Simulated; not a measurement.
# I on the As site in BAs: how the atoms around it move

I on the As site in BAs, a crystal with space group F4̄3m: charge state +2, in a supercell of 54 atoms. The atoms were relaxed with r²SCAN.

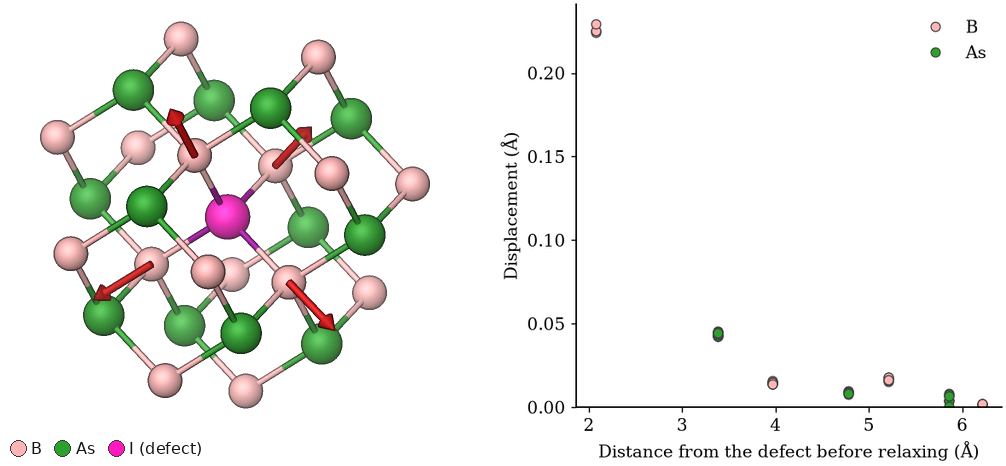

Left: the surroundings of the defect before relaxing, with arrows 7 times as long as the displacements. Right: how far each other atom moves.

The nearest neighbours of the I atom are four B. Their distance from it grows from 2.07 to 2.30 Å on average. The largest displacement of another atom is 0.23 Å; beyond 5.1 Å, half the shortest distance between a defect and its periodic image, no atom moves by more than 0.02 Å.

Cost of the run (relaxation of atoms, r2SCAN, B27As26I, 54 atoms, charge +2, k-mesh 2×2×2, cutoff 500 eV): 7 min of wall time on 4 threads of Arm Neoverse V1, shared host.
